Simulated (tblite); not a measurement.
# Geometry relaxation of C8H11FO (part 1 of 2)

The run: geometry relaxation of C8H11FO. Method and program: GFN2-xTB geometry optimisation, gas phase (tblite 0.8.0).

It belongs to a series of runs on one base structure; here: H on C replaced by isopropenyl.

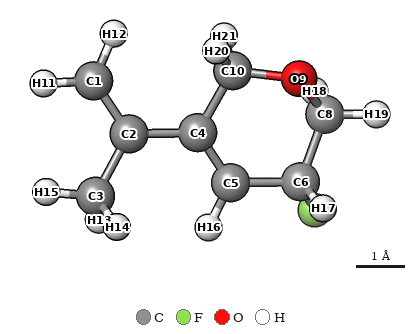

*The input geometry (ball-and-stick view, seen at a tilt; atoms are numbered from 1 in the order of the input).*

Bond lengths as drawn: C–C 1.33 to 1.54 Å, C–F 1.36 Å, C–H 1.08 to 1.11 Å and C–O 1.42 to 1.43 Å.

**Input**
```
{"job": {"kind": "relax", "xc": "GFN2-xTB", "basis": "xTB"}, "charge": 0, "multiplicity": 1}
C      2.319100    -0.930000     1.105200
C      1.621700    -0.211800     0.181100
C      2.398100     0.402700    -0.953000
C      0.169000     0.002600     0.258800
C     -0.548300     0.473100    -0.763700
C     -2.038400     0.663900    -0.710200
F     -2.611900     0.166800    -1.837200
C     -2.624000    -0.035800     0.511100
O     -1.852500     0.233900     1.675900
C     -0.544300    -0.328700     1.584200
H      3.383200    -1.061900     1.023000
H      1.842100    -1.417000     1.958000
H      2.098100    -0.052000    -1.898500
H      2.205200     1.483600    -1.011100
H      3.468800     0.285900    -0.847800
H     -0.099400     0.731000    -1.711100
H     -2.245700     1.741500    -0.667100
H     -2.700300    -1.130100     0.350600
H     -3.651800     0.320300     0.682300
H      0.024300     0.085400     2.433100
H     -0.622100    -1.406400     1.719000
```

The first line tells a small driver script what to run in tblite; the rest is the geometry in Å.

Hardware: 1 CPU thread, shared host.

Run as:
```bash
OMP_NUM_THREADS=1 python <driver script> task.json out
```

**The program's output**
```
step      E/eV     max force
  0    -856.94946    1.736
  1    -857.01084    1.113
  2    -857.03141    0.269
  3    -857.04140    0.264
  4    -857.05279    0.186
  5    -857.05709    0.160
  6    -857.06120    0.119
  7    -857.06360    0.119
  8    -857.06560    0.112
  9    -857.06688    0.101
 10    -857.06783    0.067
 11    -857.06860    0.084
 12    -857.06933    0.083
 13    -857.06999    0.064
 14    -857.07050    0.048
 15    -857.07083    0.042
 16    -857.07105    0.036
 17    -857.07125    0.033
 18    -857.07142    0.026
 19    -857.07156    0.024
 20    -857.07165    0.020
 21    -857.07172    0.019
 22    -857.07180    0.020
 23    -857.07187    0.022
 24    -857.07195    0.024
 25    -857.07203    0.024
 26    -857.07210    0.020
 27    -857.07217    0.017
 28    -857.07223    0.020
 29    -857.07232    0.025
 30    -857.07243    0.025
 31    -857.07254    0.022
 32    -857.07263    0.018
 33    -857.07271    0.025
 34    -857.07280    0.027
 35    -857.07290    0.023
 36    -857.07301    0.023
 37    -857.07313    0.033
 38    -857.07327    0.040
 39    -857.07342    0.033
 40    -857.07354    0.026
 41    -857.07363    0.026
 42    -857.07369    0.028
 43    -857.07376    0.025
 44    -857.07381    0.016
 45    -857.07385    0.014
 46    -857.07387    0.014
 47    -857.07390    0.017
 48    -857.07393    0.014
 49    -857.07395    0.010
```

**Trajectory as extended XYZ (Å, eV, eV/Å), 23 of the 50 frames kept, from step=0 to step=49**
```
21
Properties=species:S:1:pos:R:3:forces:R:3 step=0 energy=-856.94946
C     2.3191   -0.9300    1.1052   -1.2470   0.5360  -0.5070
C     1.6217   -0.2118    0.1811    1.0810  -0.7080   1.1600
C     2.3981    0.4027   -0.9530   -0.4700   0.4370  -0.2260
C     0.1690    0.0026    0.2588   -0.0450  -0.2210   0.5830
C    -0.5483    0.4731   -0.7637    0.0330  -0.0800  -0.0600
C    -2.0384    0.6639   -0.7102    0.7640   0.1140   0.7530
F    -2.6119    0.1668   -1.8372   -0.3280  -0.1330  -0.6250
C    -2.6240   -0.0358    0.5111   -0.2970  -0.2510   0.6350
O    -1.8525    0.2339    1.6759    0.1050  -0.1020  -0.6460
C    -0.5443   -0.3287    1.5842    0.0250   0.6810  -0.3630
H     3.3832   -1.0619    1.0230   -0.0450   0.0180  -0.0420
H     1.8421   -1.4170    1.9580    0.2060   0.2380  -0.4330
H     2.0981   -0.0520   -1.8985    0.0160   0.0760   0.0200
H     2.2052    1.4836   -1.0111   -0.0880  -0.3010  -0.0250
H     3.4688    0.2859   -0.8478    0.0580  -0.2160   0.1850
H    -0.0994    0.7310   -1.7111    0.0100  -0.0490   0.0080
H    -2.2457    1.7415   -0.6671   -0.1840   0.0680  -0.1080
H    -2.7003   -1.1301    0.3506    0.2330   0.2460  -0.1420
H    -3.6518    0.3203    0.6823    0.3080   0.0370   0.2090
H     0.0243    0.0854    2.4331   -0.2200  -0.0290  -0.2790
H    -0.6221   -1.4064    1.7190    0.0830  -0.3590  -0.0990
21
Properties=species:S:1:pos:R:3:forces:R:3 step=2 energy=-857.03141
C     2.3048   -0.9277    1.1052    0.0490   0.1200  -0.1750
C     1.6347   -0.2163    0.1942   -0.0220   0.0620   0.1450
C     2.3893    0.4095   -0.9553    0.0110  -0.0830   0.0760
C     0.1696   -0.0015    0.2688    0.2320  -0.0360   0.0560
C    -0.5430    0.4686   -0.7607    0.1410  -0.1030   0.0550
C    -2.0239    0.6650   -0.6949   -0.0130  -0.0940  -0.0010
F    -2.6179    0.1654   -1.8489    0.0760   0.1260   0.0960
C    -2.6288   -0.0414    0.5238    0.0800  -0.0110  -0.0460
O    -1.8497    0.2327    1.6623    0.0840   0.0870  -0.0360
C    -0.5447   -0.3164    1.5753   -0.0410  -0.1320  -0.1140
H     3.3766   -1.0607    1.0222   -0.2090   0.0220  -0.0020
H     1.8463   -1.4110    1.9472   -0.0930  -0.0060   0.0120
H     2.0978   -0.0503   -1.8981   -0.0490   0.0380   0.0000
H     2.2017    1.4781   -1.0116   -0.1590   0.0370  -0.0160
H     3.4677    0.2805   -0.8433   -0.1860  -0.1140   0.1010
H    -0.0990    0.7294   -1.7109    0.0080  -0.0790   0.0650
H    -2.2504    1.7427   -0.6699   -0.0830  -0.0590  -0.0520
H    -2.6941   -1.1249    0.3465    0.1500  -0.0120  -0.1240
H    -3.6451    0.3220    0.6889    0.0660   0.0820   0.2480
H     0.0184    0.0856    2.4262   -0.1510   0.0700  -0.1390
H    -0.6193   -1.4125    1.7156    0.1070   0.0860  -0.1500
21
Properties=species:S:1:pos:R:3:forces:R:3 step=4 energy=-857.05279
C     2.3037   -0.9255    1.1037   -0.1570   0.0910  -0.0400
C     1.6351   -0.2088    0.2000    0.0720  -0.0420   0.0480
C     2.3846    0.4079   -0.9513   -0.0710   0.0640  -0.0360
C     0.1812   -0.0039    0.2738   -0.0970   0.0510  -0.0430
C    -0.5329    0.4603   -0.7550   -0.1410   0.0390  -0.0810
C    -2.0191    0.6607   -0.6907    0.0220   0.0460  -0.0750
F    -2.6146    0.1728   -1.8466    0.0830   0.0210   0.0330
C    -2.6260   -0.0430    0.5248    0.0350   0.0520  -0.0710
O    -1.8430    0.2374    1.6554    0.0560  -0.0010   0.0130
C    -0.5461   -0.3194    1.5663    0.0780   0.0020   0.0400
H     3.3640   -1.0591    1.0212    0.1680  -0.0300  -0.0220
H     1.8423   -1.4081    1.9423   -0.1150  -0.0340   0.0770
H     2.0943   -0.0474   -1.8974   -0.0590   0.0010   0.0350
H     2.1903    1.4775   -1.0126   -0.0800  -0.0160   0.0010
H     3.4567    0.2711   -0.8349   -0.0320  -0.0620   0.0790
H    -0.0977    0.7236   -1.7070    0.0480  -0.0710   0.0300
H    -2.2568    1.7382   -0.6738    0.0330  -0.0840   0.0120
H    -2.6822   -1.1245    0.3371    0.0780  -0.0340  -0.0510
H    -3.6377    0.3275    0.7076    0.0730   0.0080   0.1490
H     0.0067    0.0902    2.4151   -0.0290   0.0610   0.0040
H    -0.6116   -1.4105    1.7044    0.0350  -0.0630  -0.1030
21
Properties=species:S:1:pos:R:3:forces:R:3 step=7 energy=-857.06360
C     2.2984   -0.9220    1.1062    0.0460  -0.0420   0.0640
C     1.6339   -0.2045    0.2027   -0.0780  -0.0250  -0.0340
C     2.3768    0.4108   -0.9505   -0.0150  -0.0150   0.0210
C     0.1801   -0.0004    0.2723   -0.0230   0.0210  -0.0080
C    -0.5355    0.4583   -0.7569    0.0190   0.0380  -0.0200
C    -2.0160    0.6614   -0.6930   -0.0470   0.0170  -0.0160
F    -2.6066    0.1771   -1.8469   -0.0160  -0.0580  -0.1030
C    -2.6198   -0.0416    0.5220    0.0290  -0.0230   0.0350
O    -1.8343    0.2385    1.6510   -0.0010  -0.0570   0.0160
C    -0.5413   -0.3206    1.5628    0.0170   0.0210   0.0190
H     3.3646   -1.0602    1.0197   -0.0600  -0.0070   0.0310
H     1.8298   -1.4076    1.9439   -0.0200   0.0280  -0.0200
H     2.0854   -0.0462   -1.8942   -0.0510  -0.0240   0.0090
H     2.1754    1.4775   -1.0131   -0.0130   0.0250   0.0050
H     3.4458    0.2606   -0.8228   -0.0120   0.0340  -0.0010
H    -0.0917    0.7132   -1.7042    0.0350  -0.0290  -0.0680
H    -2.2575    1.7322   -0.6748    0.0280   0.1010   0.0190
H    -2.6673   -1.1247    0.3268    0.0170   0.0370   0.0010
H    -3.6254    0.3308    0.7327    0.0440  -0.0380   0.0170
H    -0.0008    0.0991    2.4112    0.0740   0.0000   0.0690
H    -0.6031   -1.4149    1.6876    0.0260  -0.0040  -0.0340
21
Properties=species:S:1:pos:R:3:forces:R:3 step=9 energy=-857.06688
C     2.2969   -0.9215    1.1091   -0.0250  -0.0010  -0.0210
C     1.6301   -0.2068    0.2027   -0.0090  -0.0050   0.0030
C     2.3728    0.4113   -0.9495   -0.0190  -0.0280   0.0220
C     0.1767    0.0029    0.2705    0.0480  -0.0100   0.0320
C    -0.5372    0.4613   -0.7601    0.0540   0.0070  -0.0010
C    -2.0183    0.6637   -0.6964    0.0080   0.0160  -0.0170
F    -2.6043    0.1746   -1.8532   -0.0130   0.0040  -0.0030
C    -2.6155   -0.0418    0.5222    0.0190  -0.0020   0.0020
O    -1.8314    0.2347    1.6518   -0.0020  -0.0180   0.0370
C    -0.5375   -0.3196    1.5642    0.0050   0.0040   0.0020
H     3.3635   -1.0616    1.0214   -0.0930  -0.0010   0.0400
H     1.8233   -1.4063    1.9446    0.0070   0.0220  -0.0140
H     2.0787   -0.0477   -1.8921   -0.0220  -0.0080   0.0150
H     2.1698    1.4789   -1.0128    0.0010  -0.0170   0.0120
H     3.4417    0.2599   -0.8189   -0.0260   0.0470  -0.0270
H    -0.0872    0.7074   -1.7079   -0.0090  -0.0220  -0.0420
H    -2.2551    1.7365   -0.6736   -0.0090   0.0500  -0.0210
H    -2.6614   -1.1229    0.3236    0.0070  -0.0050  -0.0050
H    -3.6185    0.3289    0.7421   -0.0060  -0.0300  -0.0110
H     0.0025    0.1018    2.4152    0.0400  -0.0530  -0.0050
H    -0.5985   -1.4169    1.6796    0.0440   0.0510   0.0010
21
Properties=species:S:1:pos:R:3:forces:R:3 step=11 energy=-857.06860
C     2.2938   -0.9216    1.1098   -0.0590   0.0040  -0.0170
C     1.6277   -0.2083    0.2027    0.0180   0.0220   0.0060
C     2.3694    0.4103   -0.9481   -0.0080   0.0050  -0.0150
C     0.1767    0.0046    0.2707    0.0140   0.0050   0.0160
C    -0.5350    0.4633   -0.7616   -0.0150   0.0070  -0.0290
C    -2.0184    0.6664   -0.6990    0.0510   0.0190   0.0170
F    -2.6039    0.1736   -1.8565    0.0130   0.0460   0.0690
C    -2.6122   -0.0419    0.5225    0.0070   0.0160  -0.0200
O    -1.8302    0.2313    1.6545    0.0010   0.0080   0.0090
C    -0.5350   -0.3184    1.5653    0.0080   0.0090  -0.0110
H     3.3578   -1.0626    1.0249   -0.0040  -0.0080   0.0220
H     1.8202   -1.4043    1.9444   -0.0220  -0.0070   0.0300
H     2.0737   -0.0491   -1.8900   -0.0090  -0.0060   0.0080
H     2.1670    1.4783   -1.0118   -0.0130  -0.0250   0.0130
H     3.4383    0.2628   -0.8188   -0.0050   0.0240  -0.0250
H    -0.0853    0.7029   -1.7127   -0.0240  -0.0240   0.0070
H    -2.2543    1.7417   -0.6745   -0.0110  -0.0310  -0.0390
H    -2.6580   -1.1223    0.3217    0.0140  -0.0140  -0.0130
H    -3.6152    0.3257    0.7459   -0.0160  -0.0180  -0.0230
H     0.0072    0.0996    2.4172    0.0200  -0.0450  -0.0220
H    -0.5932   -1.4152    1.6757    0.0390   0.0140   0.0150
21
Properties=species:S:1:pos:R:3:forces:R:3 step=13 energy=-857.06999
C     2.2882   -0.9222    1.1101   -0.0050  -0.0210   0.0380
C     1.6262   -0.2075    0.2030    0.0010   0.0200   0.0000
C     2.3660    0.4095   -0.9477    0.0110   0.0190  -0.0220
C     0.1772    0.0070    0.2708   -0.0090   0.0170   0.0030
C    -0.5326    0.4646   -0.7629   -0.0510   0.0150  -0.0350
C    -2.0152    0.6698   -0.6994    0.0090   0.0010   0.0450
F    -2.6029    0.1760   -1.8549    0.0110   0.0300   0.0440
C    -2.6087   -0.0413    0.5219   -0.0030   0.0000   0.0050
O    -1.8290    0.2290    1.6570    0.0060   0.0100  -0.0190
C    -0.5326   -0.3167    1.5652    0.0040   0.0040  -0.0140
H     3.3515   -1.0638    1.0296    0.0360  -0.0130   0.0050
H     1.8159   -1.4028    1.9460   -0.0430  -0.0130   0.0340
H     2.0686   -0.0508   -1.8878   -0.0060  -0.0100  -0.0140
H     2.1633    1.4763   -1.0100   -0.0320   0.0140  -0.0010
H     3.4349    0.2669   -0.8206    0.0270  -0.0040  -0.0180
H    -0.0853    0.6973   -1.7168   -0.0140  -0.0160   0.0150
H    -2.2545    1.7444   -0.6781    0.0060  -0.0300  -0.0170
H    -2.6536   -1.1223    0.3189    0.0250   0.0130  -0.0150
H    -3.6134    0.3216    0.7475   -0.0020  -0.0060  -0.0370
H     0.0127    0.0947    2.4173    0.0150   0.0010  -0.0050
H    -0.5857   -1.4127    1.6734    0.0150  -0.0320   0.0100
21
Properties=species:S:1:pos:R:3:forces:R:3 step=16 energy=-857.07105
C     2.2844   -0.9237    1.1130    0.0150   0.0040   0.0130
C     1.6260   -0.2063    0.2041    0.0120  -0.0100   0.0050
C     2.3647    0.4101   -0.9487    0.0050  -0.0020   0.0090
C     0.1770    0.0105    0.2699    0.0190  -0.0100   0.0070
C    -0.5335    0.4659   -0.7644    0.0120  -0.0030   0.0160
C    -2.0135    0.6721   -0.6965   -0.0190  -0.0010  -0.0080
F    -2.6020    0.1798   -1.8507   -0.0230  -0.0110  -0.0160
C    -2.6062   -0.0410    0.5222    0.0020  -0.0030   0.0090
O    -1.8273    0.2283    1.6578    0.0070  -0.0010   0.0090
C    -0.5304   -0.3159    1.5643    0.0040  -0.0120   0.0040
H     3.3491   -1.0661    1.0337   -0.0120  -0.0130   0.0130
H     1.8088   -1.4027    1.9497   -0.0130   0.0070  -0.0080
H     2.0646   -0.0527   -1.8874    0.0070   0.0050   0.0020
H     2.1574    1.4765   -1.0093   -0.0170   0.0040  -0.0140
H     3.4347    0.2695   -0.8238    0.0050   0.0000  -0.0190
H    -0.0866    0.6922   -1.7192   -0.0120   0.0030  -0.0050
H    -2.2541    1.7448   -0.6814    0.0050   0.0240   0.0260
H    -2.6479   -1.1212    0.3153    0.0220   0.0020  -0.0090
H    -3.6124    0.3183    0.7450   -0.0070   0.0010  -0.0200
H     0.0176    0.0918    2.4167   -0.0040   0.0210  -0.0080
H    -0.5792   -1.4133    1.6722   -0.0060  -0.0030  -0.0070
21
Properties=species:S:1:pos:R:3:forces:R:3 step=18 energy=-857.07142
C     2.2839   -0.9240    1.1155   -0.0080   0.0160  -0.0140
C     1.6270   -0.2066    0.2050    0.0110  -0.0020  -0.0030
C     2.3647    0.4105   -0.9488   -0.0030  -0.0040   0.0050
C     0.1779    0.0112    0.2699    0.0080  -0.0180   0.0030
C    -0.5336    0.4663   -0.7640    0.0100  -0.0070   0.0040
C    -2.0143    0.6730   -0.6957    0.0150   0.0080  -0.0190
F    -2.6035    0.1805   -1.8502   -0.0140  -0.0010   0.0030
C    -2.6052   -0.0411    0.5231    0.0040   0.0060  -0.0170
O    -1.8262    0.2279    1.6586   -0.0030  -0.0050   0.0050
C    -0.5293   -0.3164    1.5643    0.0020   0.0000   0.0040
H     3.3481   -1.0682    1.0364   -0.0040  -0.0140   0.0190
H     1.8047   -1.4022    1.9508    0.0010   0.0080  -0.0110
H     2.0637   -0.0532   -1.8873    0.0080   0.0080   0.0130
H     2.1537    1.4769   -1.0102    0.0010  -0.0210  -0.0080
H     3.4355    0.2704   -0.8267   -0.0100   0.0100  -0.0110
H    -0.0882    0.6904   -1.7203   -0.0120   0.0050   0.0060
H    -2.2534    1.7466   -0.6805    0.0010   0.0050   0.0250
H    -2.6438   -1.1204    0.3133    0.0130  -0.0110   0.0010
H    -3.6127    0.3170    0.7420   -0.0050  -0.0050   0.0040
H     0.0193    0.0925    2.4159   -0.0090   0.0120  -0.0060
H    -0.5773   -1.4143    1.6713   -0.0080   0.0110  -0.0040
21
Properties=species:S:1:pos:R:3:forces:R:3 step=20 energy=-857.07165
C     2.2834   -0.9237    1.1167   -0.0040   0.0020  -0.0080
C     1.6281   -0.2068    0.2052   -0.0050   0.0020  -0.0060
C     2.3645    0.4105   -0.9486   -0.0020  -0.0020  -0.0060
C     0.1789    0.0106    0.2701   -0.0120  -0.0050  -0.0080
C    -0.5331    0.4661   -0.7636   -0.0050  -0.0040  -0.0090
C    -2.0140    0.6740   -0.6959    0.0130   0.0020   0.0050
F    -2.6053    0.1811   -1.8495    0.0020   0.0140   0.0130
C    -2.6043   -0.0410    0.5228    0.0030  -0.0020  -0.0140
O    -1.8257    0.2273    1.6591   -0.0090  -0.0020  -0.0110
C    -0.5284   -0.3166    1.5644   -0.0050   0.0090  -0.0020
H     3.3470   -1.0704    1.0394    0.0080  -0.0100   0.0160
H     1.8020   -1.4013    1.9508    0.0010   0.0050  -0.0030
H     2.0634   -0.0531   -1.8865    0.0000  -0.0050  -0.0010
H     2.1512    1.4761   -1.0112    0.0050  -0.0090  -0.0020
H     3.4354    0.2717   -0.8293    0.0000   0.0110   0.0020
H    -0.0898    0.6896   -1.7208    0.0020   0.0060   0.0030
H    -2.2528    1.7480   -0.6784    0.0050  -0.0100   0.0130
H    -2.6401   -1.1204    0.3119    0.0050  -0.0040   0.0030
H    -3.6129    0.3157    0.7403    0.0080  -0.0110   0.0100
H     0.0200    0.0937    2.4151   -0.0060   0.0060   0.0030
H    -0.5764   -1.4143    1.6705   -0.0060   0.0060   0.0040
21
Properties=species:S:1:pos:R:3:forces:R:3 step=22 energy=-857.07180
C     2.2831   -0.9233    1.1168    0.0070  -0.0110   0.0040
C     1.6284   -0.2068    0.2049   -0.0070  -0.0030  -0.0040
C     2.3644    0.4103   -0.9488    0.0010  -0.0020  -0.0090
C     0.1789    0.0098    0.2697   -0.0060   0.0060  -0.0060
C    -0.5329    0.4656   -0.7638   -0.0030  -0.0010  -0.0080
C    -2.0131    0.6746   -0.6958   -0.0080  -0.0060   0.0150
F    -2.6063    0.1824   -1.8484    0.0040   0.0170  -0.0020
C    -2.6036   -0.0411    0.5217    0.0000  -0.0140   0.0080
O    -1.8259    0.2269    1.6587   -0.0020   0.0060  -0.0060
C    -0.5284   -0.3162    1.5643   -0.0060   0.0050  -0.0040
H     3.3468   -1.0725    1.0424    0.0020   0.0010   0.0060
H     1.8004   -1.4003    1.9505   -0.0040   0.0030   0.0020
H     2.0633   -0.0534   -1.8862   -0.0040  -0.0140  -0.0140
H     2.1501    1.4750   -1.0121    0.0010   0.0110  -0.0010
H     3.4354    0.2732   -0.8307    0.0060   0.0050   0.0080
H    -0.0905    0.6896   -1.7210    0.0130   0.0050  -0.0080
H    -2.2521    1.7484   -0.6761    0.0070  -0.0020   0.0060
H    -2.6375   -1.1208    0.3113    0.0000  -0.0030  -0.0020
H    -3.6125    0.3142    0.7400    0.0080  -0.0120   0.0030
H     0.0197    0.0951    2.4147   -0.0050   0.0030   0.0020
H    -0.5765   -1.4138    1.6703   -0.0030   0.0030   0.0090
21
Properties=species:S:1:pos:R:3:forces:R:3 step=24 energy=-857.07195
C     2.2829   -0.9235    1.1169    0.0000  -0.0080   0.0030
C     1.6284   -0.2072    0.2044    0.0050  -0.0070  -0.0010
C     2.3642    0.4099   -0.9498    0.0010  -0.0010  -0.0050
C     0.1786    0.0094    0.2688    0.0110   0.0070   0.0030
C    -0.5330    0.4650   -0.7648    0.0070   0.0030   0.0000
C    -2.0126    0.6750   -0.6949   -0.0110  -0.0050   0.0010
F    -2.6072    0.1853   -1.8473   -0.0030   0.0150  -0.0190
C    -2.6028   -0.0423    0.5211   -0.0020  -0.0120   0.0170
O    -1.8264    0.2269    1.6580    0.0070   0.0090   0.0100
C    -0.5287   -0.3153    1.5639    0.0010  -0.0020  -0.0010
H     3.3468   -1.0747    1.0461   -0.0080   0.0110  -0.0070
H     1.7984   -1.3990    1.9503   -0.0060  -0.0010   0.0060
H     2.0630   -0.0548   -1.8868    0.0020  -0.0100  -0.0090
H     2.1489    1.4745   -1.0132   -0.0020   0.0090  -0.0040
H     3.4357    0.2753   -0.8316   -0.0020  -0.0030   0.0080
H    -0.0905    0.6901   -1.7217    0.0090   0.0020  -0.0080
H    -2.2506    1.7486   -0.6727    0.0050   0.0080   0.0060
H    -2.6347   -1.1217    0.3104   -0.0020  -0.0120  -0.0050
H    -3.6117    0.3115    0.7399   -0.0080  -0.0090  -0.0020
H     0.0190    0.0968    2.4144   -0.0040   0.0010  -0.0040
H    -0.5768   -1.4129    1.6709    0.0000   0.0040   0.0100
```

Cost: the GFN2-xTB geometry optimisation behind this (21 atoms in its input) took 0.33 s of wall time on one thread of Arm Neoverse V2, with a peak memory of 0.18 GiB. The machine was shared with other jobs.
